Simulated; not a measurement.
# NbB2/AlN/Cd: conductance for both polarities, part 2 of 7

Aim: does the conductance of NbB2/AlN/Cd change when the barrier's polarity is reversed? The lower electrode is NbB2 AlB2(0001), the upper one Cd hcp(0001); the barrier is AlN wurtzite(0001) (whole bilayers). In the first transport cell, after relaxation, the nearest pair of electrode and barrier is Nb–N at 2.61 Å, at a slant, at the lower face and Cd–Al at 3.12 Å, at a slant, at the upper one. All share a net of side 3.12 Å, which strains the lower electrode by +0.3 %, the upper one by +3.0 % and the barrier by -0.3 %, against typed lattice constants near PBE's. The first steps treat the bulk electrodes alone.

PBE DFT, plane waves, PAW files (the session's first sound run).

So far: The structure; Layer spacing of the electrode, 3 atoms, electrode NbB2 AlB2(0001).

### Step 3. The strained electrode, 2 atoms, electrode Cd hcp(0001)

System of this step: Cd. It takes space group P6_3/mmc (No. 194, hexagonal). Conventional cell: a = 3.120 Å, b = 3.120 Å, c = 5.581 Å, α = 90.00°, β = 90.00°, γ = 120.00°. Cd has 12 Cd at 3.12 to 3.32 Å nearest.

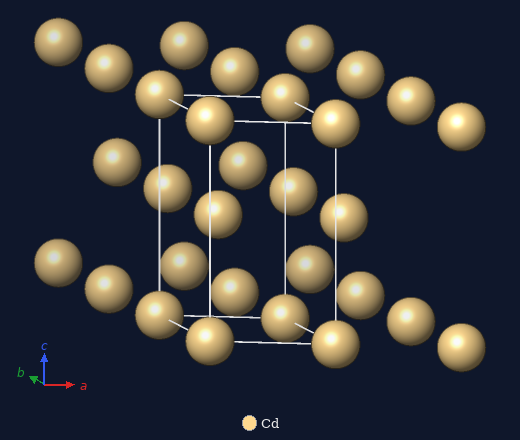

The cell of this step (cadmium orange). 2×3×1 cells are drawn. Some periodic images of atoms are drawn too.

The electrode is held to the junction's net and relaxed along the normal; its spacing is used for the ideal lead layers.

File input.yaml:

```yaml
crystal:
  lattice:
    - [3.12, 0.0, 0.0]
    - [-1.56, 2.7019992598, 0.0]
    - [0.0, 0.0, 5.5814851485]
  atoms:
    - { symbol: Cd, position: [0.0, 0.0, 0.0] }
    - { symbol: Cd, position: [0.3333333333, 0.6666666667, 0.5] }
kpoints:
  mp_grid: { grid: [12, 12, 6] }
scf:
  occupations: { method: fermi_dirac, width: 0.1 }
  max_iter: 150
hamiltonian:
  xc: pbe
relax:
  f_tol: 0.01
  max_steps: 40
  cell: { fix: [a, b, angles] }
```

Started as:

```bash
> dft run input.yaml --threads 4 --pin off --max-ram 10240MiB --backend cpu --events-out ev --progress --plain --runs-dir out
```

Numbers of over 12 decimals in the logs are rounded to 6 here.

Log:

```text
[...]
Crystal: 2 atoms, lattice volume = 47.053 Å³
Basis set: ecut = 420 eV, 907 PW (Γ), exchange–correlation on 48×48×80 points (8 copies of the dense FFT grid, shifted against one another)
Bands: 24, of which v1, the nominal top of the filled ones, is band 20 counted from 1 (19 counted from 0)
Symmetry: 24 space group operations
[...]
k-points: 76 of 864
[...]
SCF iter   1: F=—  HF=-16508.887376 eV  |F-HF|=—  |Δ(HF+E_count)|=         —  Δρ=5.57e-4  dr2=8.73e-5  ethr=1.77e-3  ⟨swp⟩=5.5  Hψ=6988  notcnv=0
[...]
SCF iter   6: F=-16508.888001 eV  HF=-16508.888001 eV  |F-HF|=5.31e-10  |Δ(HF+E_count)|=   2.50e-8  Δρ=2.61e-6  dr2=2.79e-9  ethr=9.20e-11  ⟨swp⟩=1.9  Hψ=5924  notcnv=0
SCF 1 converged in 6 iterations: F = -16508.888001 eV  dr2 = 2.79e-9
[...]
relax step   1: F+E_penalty+E_count = -16508.88800083 eV  Δ(F+E_penalty+E_count) = +0.000e0 eV  max|allowed force component| = 1.110e-16 eV/Å  Δτ_max = 0.0000 Å  P = -1.157 GPa  Ω = 47.053 Å³  fix = [a, b, alpha, beta, gamma]  reactions: a -1.643, b -1.643 GPa  (6 SCF iters, dr2 threshold 1.00e-7 eV, accepted)
Crystal: 2 atoms, lattice volume = 46.967 Å³
[...]
SCF iter   4: F=-16508.888134 eV  HF=-16508.888134 eV  |F-HF|=3.30e-9  |Δ(HF+E_count)|=   9.44e-9  Δρ=4.05e-6  dr2=8.17e-9  ethr=2.14e-10  ⟨swp⟩=4.0  Hψ=5802  notcnv=0
SCF 2 converged in 4 iterations: F = -16508.888134 eV  dr2 = 8.17e-9
relax step   2: F+E_penalty+E_count = -16508.88813395 eV  Δ(F+E_penalty+E_count) = -1.331e-4 eV  max|allowed force component| = 1.110e-16 eV/Å  Δτ_max = 0.0000 Å  P = -1.098 GPa  Ω = 46.967 Å³  energy of the carried Pulay correction = +3.179e-5 eV  fix = [a, b, alpha, beta, gamma]  reactions: a -1.551, b -1.551 GPa  (4 SCF iters, dr2 threshold 8.58e-8 eV, accepted)
Crystal: 2 atoms, lattice volume = 44.684 Å³
Basis set: ecut = 420 eV, 881 PW (Γ), exchange–correlation on 48×48×80 points (8 copies of the dense FFT grid, shifted against one another)
[...]
SCF iter   6: F=-16508.891003 eV  HF=-16508.891003 eV  |F-HF|=3.64e-12  |Δ(HF+E_count)|=   1.22e-8  Δρ=3.97e-6  dr2=6.91e-9  ethr=2.31e-10  ⟨swp⟩=4.0  Hψ=5628  notcnv=0
SCF 3 converged in 6 iterations: F = -16508.891003 eV  dr2 = 6.91e-9
relax step   3: F+E_penalty+E_count = -16508.89100315 eV  Δ(F+E_penalty+E_count) = -2.869e-3 eV  max|allowed force component| = 3.701e-17 eV/Å  Δτ_max = 0.0000 Å  P = +0.704 GPa  Ω = 44.684 Å³  energy of the carried Pulay correction = +9.103e-4 eV  fix = [a, b, alpha, beta, gamma]  reactions: a +0.935, b +0.935 GPa  (6 SCF iters, dr2 threshold 9.26e-8 eV, accepted)
[...]
relax step   4: F+E_penalty+E_count = -16508.88997648 eV  Δ(F+E_penalty+E_count) = +1.027e-3 eV  max|allowed force component| = 1.665e-16 eV/Å  Δτ_max = 0.0000 Å  P = -0.371 GPa  Ω = 45.957 Å³  energy of the carried Pulay correction = +4.121e-4 eV  fix = [a, b, alpha, beta, gamma]  (5 SCF iters, dr2 threshold 1.47e-7 eV, rejected (line search))
[...]
relax step   5: F+E_penalty+E_count = -16508.89112607 eV  Δ(F+E_penalty+E_count) = -1.229e-4 eV  max|allowed force component| = 1.665e-16 eV/Å  Δτ_max = 0.0000 Å  P = +0.358 GPa  Ω = 45.066 Å³  energy of the carried Pulay correction = +7.585e-4 eV  fix = [a, b, alpha, beta, gamma]  reactions: a +0.534, b +0.534 GPa  (8 SCF iters, accepted)
Basis set: ecut = 420 eV, 893 PW (Γ), exchange–correlation on 48×48×72 points (8 copies of the dense FFT grid, shifted against one another)
[...]
SCF iter   5: F=-16508.890360 eV  HF=-16508.890360 eV  |F-HF|=3.64e-12  |Δ(HF+E_count)|=  3.24e-10  Δρ=1.49e-7  dr2=1.17e-11  ethr=1.00e-12  ⟨swp⟩=3.1  Hψ=8439  notcnv=0
SCF 6 converged in 5 iterations: F = -16508.890360 eV  dr2 = 1.17e-11
relax step   6: F+E_penalty+E_count = -16508.89036009 eV  Δ(F+E_penalty+E_count) = +7.660e-4 eV  max|allowed force component| = 1.388e-16 eV/Å  Δτ_max = 0.0000 Å  P = +0.356 GPa  Ω = 45.066 Å³  fix = [a, b, alpha, beta, gamma]  reactions: a +0.533, b +0.533 GPa  stress off target by 9.04e-4 GPa on what of the cell is left free  SCF on the basis re-selected at this cell (its energy is not comparable with the rows above)  (5 SCF iters)
basis re-selected at this cell: Δ(F+E_penalty+E_count) = +7.660e-4 eV, ΔP = -0.002 GPa vs the last step (what re-selecting the basis moved, of the pressure what is left beyond the Pulay correction that the steps carried, after the strain that the cell walked since its last selection, with what the two solves' SCF thresholds leave and, on support functions, any second-order correction that the steps lacked; it is no measure of the basis error at this ecutwfc). The dense FFT grid was sized anew with the basis: this SCF ran on 24×24×36 points, the steps before it on 24×24×40, so part of this shift can come from that change (see relax.cell in the input reference). [rest of the remark cut]
SCF converged after 5 iterations
Free energy (F): -16508.890360 eV
[...]
Internal energy: -16508.861203 eV  (E = F + TS)
E sigma→0 (E₀):  -16508.875782 eV
Entropy (-TS):   -0.029157 eV (-14.578 meV/atom)
Fermi energy:    13.996657 eV
[...]
--- Stress (GPa, compression-positive) ---
        0.533332      -0.000000       0.000000
        0.000000       0.533332       0.000000
        0.000000       0.000000       0.000904
  P = ⅓ Tr σ = 0.3559 GPa (3.559 kbar)
--- Relaxed structure (5 steps of the walk, 4 accepted, 1 SCFs on fresh bases) ---
[...]
cell:  # Å, volume = 45.0660 Å³
    - [3.120000, 0, 0.0]
    - [-1.560000, 2.701999, 0.0]
    - [0.0, 0.0, 5.345751]
  atoms:
    - { symbol: Cd, position: [9.251858539620039e-18, -5.088522196306338e-17, 0.0] }
    - { symbol: Cd, position: [0.333333, 0.666667, 0.5] }
```

It took 5 s on 4 threads of Arm Neoverse V2, shared host; peak memory 0.38 GiB.

Step by step:

| step | energy less that of the first step (eV) | largest force component (eV/Å) | pressure (GPa) | volume (Å³) |
| --- | --- | --- | --- | --- |
| 1 | 0.0000 | 0.0000 | -1.16 | 47.05 |
| 2 | -0.0001 | 0.0000 | -1.10 | 46.97 |
| 3 | -0.0030 | 0.0000 | 0.70 | 44.68 |
| 4 | -0.0020 | 0.0000 | -0.37 | 45.96 |
| 5 | -0.0031 | 0.0000 | 0.36 | 45.07 |
| 6* | -0.0024 | 0.0000 | 0.36 | 45.07 |

Relaxation steps marked * repeat the geometry before them on a plane-wave basis chosen anew for their cell, so energy and pressure can jump there. Relaxation step 4 was tried and not accepted.

The run keeps the 24 symmetry operations that it works with, so distortions that break them were not tested.

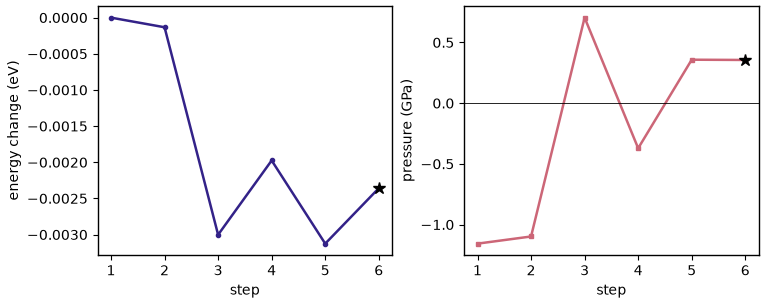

Energy and pressure along the relaxation. Stars mark steps on a basis chosen anew.

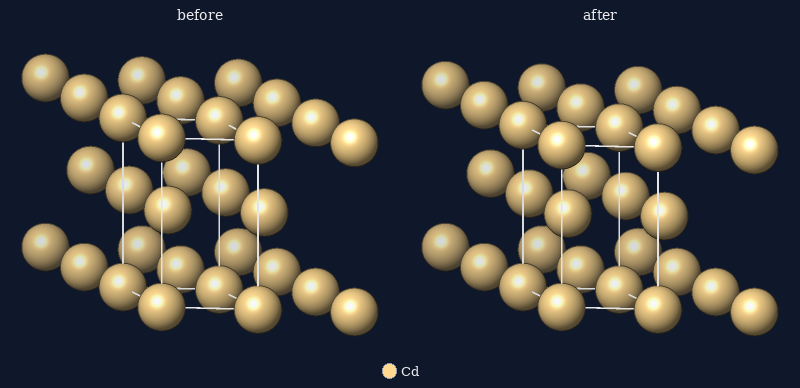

Before and after, at one scale.

| conventional cell, symmetrised | before | after | change |
| --- | --- | --- | --- |
| a (Å) | 3.120 | 3.120 | -0.0 % |
| b (Å) | 3.120 | 3.120 | -0.0 % |
| c (Å) | 5.581 | 5.346 | -4.2 % |
| volume (Å³/atom) | 23.53 | 22.53 | -4.2 % |

Final coordinates:

```xyz
2
Lattice="3.1200 0.0000 0.0000 -1.5600 2.7020 0.0000 0.0000 0.0000 5.3458" Properties=species:S:1:pos:R:3 pbc="T T T"
Cd    0.0000    0.0000    0.0000
Cd    0.0000    1.8013    2.6729
```

Numbers from this step:

```
free energy  : -16508.8904 eV
Fermi energy : 14.00 eV
pressure     : 0.3559 GPa
```

The cell shrank by 4.2 % in volume.

[end of part 2 of 7]

[Logs are printed without paths, hosts, clocks, repeated set-up lines and the standing remarks that a program may print on its own settings, such as how far it seeks lower states.]

[Hosts, paths, dates, database ids (printed as entryN), source tags and the programs' standing remarks are cut or masked in the printed files.]
